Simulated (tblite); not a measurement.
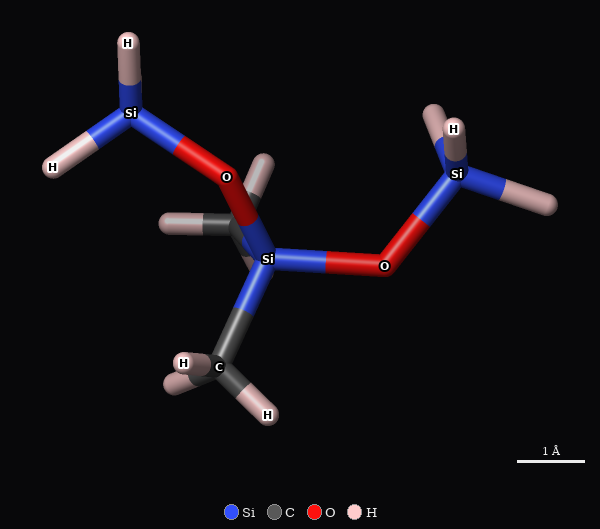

*The input geometry (stick view, seen at a tilt).*

Bond lengths as drawn: C–H 1.02 to 1.04 Å, C–Si 1.83 to 1.86 Å, H–Si 1.41 to 1.44 Å and O–Si 1.76 to 1.77 Å.

Geometry relaxation of C2H12O2Si3

C2H12O2Si3, SMILES C[Si](C)(O[SiH3])O[SiH3], computed with GFN2-xTB geometry optimisation, gas phase (tblite 0.8.0).

What the program printed
```
step      E/eV     max force
  0    -649.64939    4.058
  1    -650.43563    2.134
  2    -650.70917    0.967
  3    -650.75409    0.812
  4    -650.90653    1.252
  5    -650.96138    0.775
  6    -651.00487    0.367
  7    -651.02532    0.364
  8    -651.05886    0.431
  9    -651.07701    0.347
 10    -651.09326    0.325
 11    -651.10733    0.304
 12    -651.12462    0.467
 13    -651.13916    0.404
 14    -651.14946    0.236
 15    -651.15812    0.199
 16    -651.16672    0.196
 17    -651.17289    0.172
 18    -651.17689    0.108
 19    -651.18024    0.150
 20    -651.18446    0.182
 21    -651.19050    0.190
 22    -651.19690    0.150
 23    -651.20184    0.143
 24    -651.20585    0.149
 25    -651.21072    0.153
 26    -651.21850    0.241
 27    -651.22921    0.284
 28    -651.23879    0.230
 29    -651.24529    0.165
 30    -651.24935    0.136
 31    -651.25195    0.123
 32    -651.25499    0.132
 33    -651.25804    0.101
 34    -651.26081    0.122
 35    -651.26336    0.115
 36    -651.26565    0.102
 37    -651.26754    0.097
 38    -651.26884    0.077
 39    -651.26998    0.079
 40    -651.27079    0.061
 41    -651.27161    0.051
 42    -651.27193    0.051
 43    -651.27270    0.050
 44    -651.27341    0.070
 45    -651.27426    0.065
 46    -651.27503    0.075
 47    -651.27582    0.101
 48    -651.27673    0.108
 49    -651.27784    0.090
 50    -651.27896    0.072
 51    -651.28003    0.068
 52    -651.28118    0.083
 53    -651.28254    0.095
 54    -651.28397    0.078
 55    -651.28492    0.111
 56    -651.28552    0.088
 57    -651.28645    0.057
 58    -651.28711    0.048
 59    -651.28783    0.037
 60    -651.28826    0.032
 61    -651.28860    0.042
 62    -651.28882    0.053
 63    -651.28913    0.059
 64    -651.28940    0.042
 65    -651.28962    0.025
 66    -651.28978    0.032
 67    -651.28994    0.033
 68    -651.29020    0.040
 69    -651.29058    0.043
 70    -651.29105    0.057
 71    -651.29154    0.062
 72    -651.29201    0.058
 73    -651.29211    0.117
 74    -651.29279    0.042
 75    -651.29316    0.032
 76    -651.29378    0.038
 77    -651.29400    0.037
 78    -651.29438    0.039
 79    -651.29488    0.040
 80    -651.29539    0.050
 81    -651.29585    0.044
 82    -651.29620    0.035
 83    -651.29646    0.032
 84    -651.29667    0.033
 85    -651.29688    0.039
 86    -651.29711    0.035
 87    -651.29737    0.040
 88    -651.29767    0.037
 89    -651.29792    0.043
 90    -651.29818    0.035
 91    -651.29839    0.033
 92    -651.29855    0.028
 93    -651.29872    0.031
 94    -651.29896    0.043
 95    -651.29928    0.043
 96    -651.29961    0.043
 97    -651.29987    0.031
 98    -651.30007    0.028
 99    -651.30027    0.034
100    -651.30048    0.031
101    -651.30066    0.027
102    -651.30077    0.022
103    -651.30089    0.027
104    -651.30106    0.039
105    -651.30136    0.047
106    -651.30175    0.064
107    -651.30225    0.072
108    -651.30284    0.067
109    -651.30367    0.100
110    -651.30472    0.123
111    -651.30618    0.148
112    -651.30790    0.114
113    -651.30960    0.083
114    -651.31067    0.159
115    -651.31130    0.231
116    -651.31418    0.112
117    -651.31603    0.097
118    -651.31785    0.086
119    -651.31921    0.107
120    -651.32033    0.065
121    -651.32124    0.064
122    -651.32278    0.097
123    -651.32378    0.107
124    -651.32464    0.136
125    -651.32544    0.069
126    -651.32647    0.055
127    -651.32729    0.062
128    -651.32833    0.058
129    -651.32893    0.048
130    -651.32950    0.064
131    -651.32999    0.061
132    -651.33059    0.073
133    -651.33168    0.064
134    -651.33232    0.053
135    -651.33281    0.054
136    -651.33325    0.052
137    -651.33360    0.037
138    -651.33396    0.054
139    -651.33435    0.055
140    -651.33470    0.037
141    -651.33496    0.051
142    -651.33516    0.042
143    -651.33535    0.033
144    -651.33549    0.033
145    -651.33560    0.019
146    -651.33569    0.019
147    -651.33576    0.023
148    -651.33583    0.020
149    -651.33590    0.017
150    -651.33599    0.026
151    -651.33611    0.031
152    -651.33626    0.033
153    -651.33645    0.033
154    -651.33666    0.046
155    -651.33687    0.044
156    -651.33711    0.039
157    -651.33740    0.047
158    -651.33778    0.050
159    -651.33827    0.062
160    -651.33879    0.054
161    -651.33928    0.056
162    -651.33979    0.049
163    -651.34015    0.094
164    -651.34088    0.104
165    -651.34149    0.065
166    -651.34244    0.052
167    -651.34279    0.062
168    -651.34367    0.067
169    -651.34424    0.050
170    -651.34461    0.066
171    -651.34507    0.057
172    -651.34556    0.062
173    -651.34592    0.053
174    -651.34625    0.054
175    -651.34658    0.032
176    -651.34680    0.028
177    -651.34693    0.036
178    -651.34703    0.031
179    -651.34711    0.030
180    -651.34719    0.027
181    -651.34727    0.024
182    -651.34733    0.022
183    -651.34738    0.019
184    -651.34743    0.015
185    -651.34748    0.020
186    -651.34756    0.025
187    -651.34764    0.027
188    -651.34772    0.023
189    -651.34777    0.014
190    -651.34779    0.012
191    -651.34782    0.014
192    -651.34785    0.019
193    -651.34787    0.015
194    -651.34789    0.010
195    -651.34790    0.010
196    -651.34792    0.016
197    -651.34794    0.022
198    -651.34800    0.022
199    -651.34804    0.017
200    -651.34808    0.017
201    -651.34808    0.017
202    -651.34966    0.032
203    -651.34999    0.086
204    -651.35090    0.023
205    -651.35132    0.035
206    -651.35108    0.109
207    -651.35181    0.036
208    -651.35161    0.046
209    -651.35211    0.021
210    -651.35215    0.032
211    -651.35224    0.012
212    -651.35228    0.012
213    -651.35231    0.011
214    -651.35232    0.005
```

Trajectory as extended XYZ (Å, eV, eV/Å), 6 of the 28 frames kept, from step=0 to step=214
```
19
Properties=species:S:1:pos:R:3:forces:R:3 step=0 energy=-649.64939
Si    0.6078    0.2190   -0.1907    1.0810   0.9920  -3.7830
C    -0.9787   -0.7252   -0.0028    1.7840   0.2390   0.2860
O     1.6922   -0.6909   -1.2576   -2.0120   1.2540  -1.0490
Si    1.4601   -0.8788   -2.9905    0.8840   0.2430   2.5480
O     0.2436    1.8064   -0.8966   -1.7460  -0.8900   1.2300
Si   -1.2475    2.7036   -0.6591    2.4850  -1.3740   0.0250
C     1.3919    0.4341    1.4461    0.0710  -0.1220  -0.3750
H    -1.5949   -0.2294    0.6485   -1.5700   1.1180   1.5000
H    -0.7608   -1.6630    0.3919    0.2330  -1.6610   0.6210
H    -1.4342   -0.8351   -0.9043   -1.3980  -0.3790  -2.4430
H     1.7850    0.3305   -3.6700    0.2100   0.7400  -0.1940
H     0.1193   -1.2270   -3.2666   -1.1330  -0.2870  -0.0700
H     2.3178   -1.9327   -3.4698    0.3690  -0.3470   0.2400
H    -1.3190    3.7790   -1.5762    0.2860   0.6070  -0.7810
H    -1.2920    3.2383    0.6771    0.1470   0.0810   0.5380
H    -2.3575    1.8352   -0.8389   -0.6580  -0.6270  -0.1640
H     1.6263    1.4347    1.5964    0.5150   1.6780   0.3890
H     2.2601   -0.1399    1.5040    1.3990  -0.8140   0.2380
H     0.7315    0.1252    2.1913   -0.9440  -0.4500   1.2440
19
Properties=species:S:1:pos:R:3:forces:R:3 step=40 energy=-651.27079
Si    0.3609    0.1857   -0.1289   -0.0270  -0.0230  -0.0010
C    -1.0959   -1.0157    0.0708    0.0210  -0.0010   0.0040
O     1.2510   -0.3037   -1.3986   -0.0080   0.0170   0.0130
Si    1.4853   -0.7464   -2.9369    0.0230  -0.0240   0.0210
O    -0.2565    1.6432   -0.5025    0.0450  -0.0070   0.0080
Si   -1.2936    2.8683   -0.6699   -0.0120   0.0230   0.0000
C     1.5670    0.4060    1.3181   -0.0160  -0.0020  -0.0330
H    -1.8323   -0.6526    0.7810    0.0340   0.0160   0.0080
H    -0.7833   -2.0040    0.3923    0.0270   0.0160  -0.0020
H    -1.5926   -1.1250   -0.8906   -0.0180  -0.0270   0.0410
H     1.9205    0.4375   -3.6737   -0.0050   0.0030  -0.0130
H     0.2436   -1.3004   -3.4758   -0.0410   0.0140  -0.0440
H     2.5151   -1.7815   -2.8545    0.0250   0.0170   0.0030
H    -0.7317    3.7192   -1.7143    0.0170   0.0110  -0.0150
H    -1.3709    3.5423    0.6263    0.0100   0.0200   0.0180
H    -2.6015    2.3314   -1.0412   -0.0430  -0.0190  -0.0280
H     1.9333    1.4280    1.3412    0.0110  -0.0030   0.0120
H     2.4246   -0.2496    1.2099   -0.0130  -0.0190   0.0200
H     1.1082    0.2013    2.2795   -0.0310  -0.0120  -0.0140
19
Properties=species:S:1:pos:R:3:forces:R:3 step=88 energy=-651.29767
Si    0.1708    0.1836   -0.0990   -0.0170  -0.0200   0.0270
C    -1.0826   -1.1981    0.2368   -0.0180  -0.0250   0.0000
O     0.8515   -0.0283   -1.5585    0.0030  -0.0010   0.0010
Si    1.4949   -0.5861   -2.9300   -0.0230  -0.0040  -0.0130
O    -0.6384    1.5903   -0.1314    0.0110  -0.0010  -0.0080
Si   -1.2636    2.9515   -0.7393   -0.0110   0.0250  -0.0140
C     1.5493    0.3229    1.1924    0.0050  -0.0070   0.0070
H    -1.7169   -0.9551    1.0832    0.0100   0.0060   0.0100
H    -0.5925   -2.1420    0.4522    0.0210  -0.0020  -0.0020
H    -1.7294   -1.3545   -0.6211   -0.0070   0.0060  -0.0210
H     2.0266    0.5764   -3.6381   -0.0100   0.0190   0.0100
H     0.4282   -1.2514   -3.6802    0.0090   0.0030  -0.0030
H     2.5543   -1.5288   -2.5671    0.0020  -0.0130   0.0030
H    -0.3382    3.5080   -1.7258   -0.0110   0.0070  -0.0080
H    -1.4141    3.8235    0.4252    0.0040  -0.0010   0.0020
H    -2.5549    2.6145   -1.3413    0.0110   0.0000  -0.0110
H     2.1179    1.2377    1.0562    0.0090   0.0040   0.0060
H     2.2405   -0.5101    1.1178    0.0070  -0.0110   0.0020
H     1.1477    0.3301    2.2002    0.0030   0.0150   0.0120
19
Properties=species:S:1:pos:R:3:forces:R:3 step=128 energy=-651.32833
Si    0.2433    0.0845   -0.0026    0.0060  -0.0310   0.0240
C    -1.0602   -1.2512    0.3405   -0.0110   0.0090   0.0060
O     1.0074   -0.2992   -1.3860    0.0240   0.0170  -0.0020
Si    1.3472   -0.3490   -2.9667    0.0160   0.0000   0.0250
O    -0.5106    1.5161   -0.1707    0.0200  -0.0170  -0.0310
Si   -1.1351    2.7762   -0.9674   -0.0310  -0.0240   0.0160
C     1.5361    0.3266    1.3623    0.0120  -0.0180   0.0080
H    -1.4653   -1.1574    1.3437    0.0020  -0.0080  -0.0210
H    -0.6402   -2.2487    0.2436   -0.0070   0.0500   0.0080
H    -1.8906   -1.1721   -0.3571    0.0360  -0.0090   0.0210
H     1.7676    0.9842   -3.4016   -0.0100  -0.0070   0.0190
H     0.1495   -0.7854   -3.6851   -0.0150   0.0060  -0.0090
H     2.4314   -1.3286   -3.0727   -0.0390   0.0370   0.0210
H    -0.1432    3.3068   -1.9000    0.0320   0.0080  -0.0190
H    -1.4628    3.7281    0.0938    0.0040  -0.0120  -0.0150
H    -2.3226    2.3034   -1.6788   -0.0280   0.0160  -0.0250
H     2.3636    0.9391    1.0135   -0.0290  -0.0260   0.0160
H     1.9461   -0.6184    1.7076   -0.0210   0.0420  -0.0280
H     1.0894    0.8289    2.2159    0.0390  -0.0310  -0.0150
19
Properties=species:S:1:pos:R:3:forces:R:3 step=176 energy=-651.34680
Si    0.2679    0.0681    0.0497    0.0170   0.0050  -0.0030
C    -1.0694   -1.2238    0.4152   -0.0080  -0.0040  -0.0040
O     1.0306   -0.3505   -1.3266   -0.0010   0.0010   0.0000
Si    1.2425   -0.1987   -2.9235    0.0000   0.0090  -0.0030
O    -0.4449    1.5163   -0.1611   -0.0100  -0.0040  -0.0030
Si   -1.0720    2.6619   -1.1161   -0.0160   0.0200   0.0080
C     1.5810    0.2622    1.3985    0.0040   0.0050   0.0110
H    -1.5934   -0.9989    1.3389    0.0110  -0.0090  -0.0070
H    -0.6400   -2.2165    0.5079   -0.0090   0.0100   0.0100
H    -1.8068   -1.2569   -0.3819    0.0010  -0.0020   0.0020
H     1.7208    1.1525   -3.2212    0.0000  -0.0100   0.0050
H    -0.0331   -0.4587   -3.5919   -0.0130   0.0050  -0.0220
H     2.2444   -1.2178   -3.2269    0.0010  -0.0070   0.0130
H    -0.0178    3.2103   -1.9691    0.0100  -0.0040  -0.0070
H    -1.5724    3.6486   -0.1604   -0.0050  -0.0160  -0.0040
H    -2.1436    2.0771   -1.9259    0.0110   0.0020   0.0050
H     2.3497    0.9665    1.0943    0.0050  -0.0130   0.0110
H     2.0636   -0.6868    1.6106   -0.0010   0.0280   0.0030
H     1.1440    0.6289    2.3219    0.0050  -0.0170  -0.0150
19
Properties=species:S:1:pos:R:3:forces:R:3 step=214 energy=-651.35232
Si    0.2273    0.0441    0.0460   -0.0030   0.0010  -0.0010
C    -1.0040   -1.2910    0.5835    0.0000  -0.0010   0.0010
O     0.9029   -0.4248   -1.3587    0.0010   0.0000  -0.0040
Si    1.2079   -0.1993   -2.9315   -0.0010   0.0020   0.0040
O    -0.5934    1.4288   -0.1966   -0.0010   0.0030  -0.0020
Si   -1.1217    2.6140   -1.1629    0.0020  -0.0040   0.0010
C     1.6152    0.3902    1.2875   -0.0010  -0.0010   0.0020
H    -1.5003   -1.0155    1.5082    0.0000   0.0000   0.0010
H    -0.5053   -2.2411    0.7451    0.0000   0.0000   0.0000
H    -1.7706   -1.4441   -0.1702   -0.0020  -0.0010  -0.0020
H     1.9741    1.0371   -3.0970    0.0000   0.0010   0.0000
H    -0.0593   -0.1250   -3.6603   -0.0020   0.0000  -0.0010
H     1.9851   -1.3845   -3.2861    0.0020  -0.0040  -0.0010
H     0.0275    3.2823   -1.7755    0.0020   0.0010  -0.0010
H    -1.8466    3.4866   -0.2422   -0.0020   0.0020   0.0030
H    -1.9948    2.0406   -2.1885   -0.0010  -0.0010  -0.0010
H     2.2855    1.1623    0.9218    0.0030   0.0040  -0.0020
H     2.2067   -0.5008    1.4706    0.0010  -0.0020   0.0010
H     1.2148    0.7240    2.2391    0.0000   0.0000   0.0010
```

This output came from the following input.

The input
```
{"job": {"kind": "relax", "xc": "GFN2-xTB", "basis": "xTB"}, "charge": 0, "multiplicity": 1}
Si     0.607784     0.219039    -0.190660
C     -0.978688    -0.725198    -0.002817
O      1.692246    -0.690907    -1.257610
Si     1.460072    -0.878762    -2.990515
O      0.243631     1.806366    -0.896631
Si    -1.247547     2.703621    -0.659121
C      1.391909     0.434113     1.446128
H     -1.594903    -0.229368     0.648452
H     -0.760754    -1.662998     0.391896
H     -1.434241    -0.835142    -0.904261
H      1.784998     0.330493    -3.669983
H      0.119288    -1.227011    -3.266560
H      2.317763    -1.932713    -3.469832
H     -1.319045     3.779037    -1.576249
H     -1.291981     3.238270     0.677117
H     -2.357467     1.835249    -0.838874
H      1.626273     1.434654     1.596404
H      2.260135    -0.139939     1.503995
H      0.731523     0.125154     2.191315
```

The first line tells a small driver script what to run in tblite; the rest is the geometry in Å.

Run as:
```bash
OMP_NUM_THREADS=1 python <driver script> task.json out
```

Key numbers

- outcome: converged
- total energy: −651.3523 eV
- hardware: 1 CPU thread, shared host
- wall time: 14 s
- peak memory: 0.18 GiB

Hardware: one thread of Intel Xeon Platinum 8259CL. The machine was shared with other jobs.
